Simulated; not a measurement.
# Distances in 65SiO₂–14Al₂O₃–11MgO–11Na₂O (mol %) glass

A 65SiO₂–14Al₂O₃–11MgO–11Na₂O (mol %) glass at 2.49 g/cm³. 117 atoms were held at 4000 K as a melt, then quenched to 300 K at 25 K/ps, with the pair potential of Pedone and co-workers (2006). After that the atoms were relaxed with PBE in the fixed cell. g(r) compares the number of pairs at each distance with that of a uniform spread of atoms; distances are smeared by 0.05 Å. Other pairs aren't drawn.

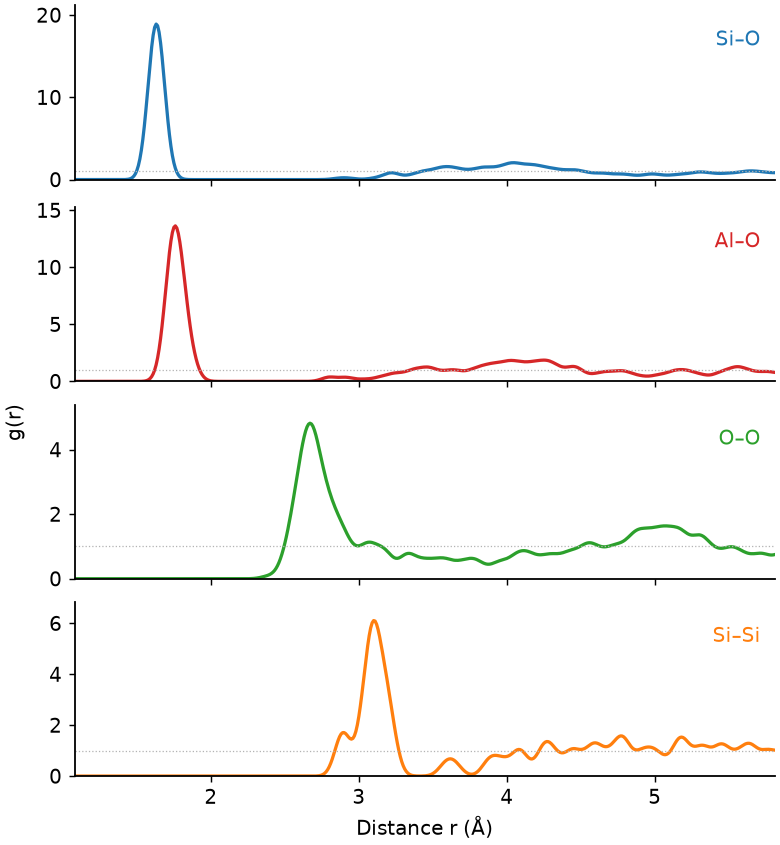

The Si–O bonds average 1.64 Å, with a spread of 0.02 Å, and no Si–O pair lies between 1.72 and 2.86 Å, so neighbours can be counted without a choice of cutoff: every Si atom has four. The first O–O peak is at 2.67 Å, 1.63 times the bond length; in a regular tetrahedron the edge is 1.63 times the distance from the centre to a corner. The Al–O bonds average 1.77 Å, with a spread of 0.05 Å, and no Al–O pair lies between 1.90 and 2.80 Å, so neighbours can be counted without a choice of cutoff: every Al atom has four. Beyond 5.8 Å, half the width of the box, the cell's own copies would show.

Values given without a source come from calculations.

Cost of the run (relaxation of atoms, PBE, Na8Mg4Al10Si24O71, 117 atoms, k-mesh 1×1×1, cutoff 420 eV): 4.2 min of wall time on 4 threads of Arm Neoverse V1, shared host.
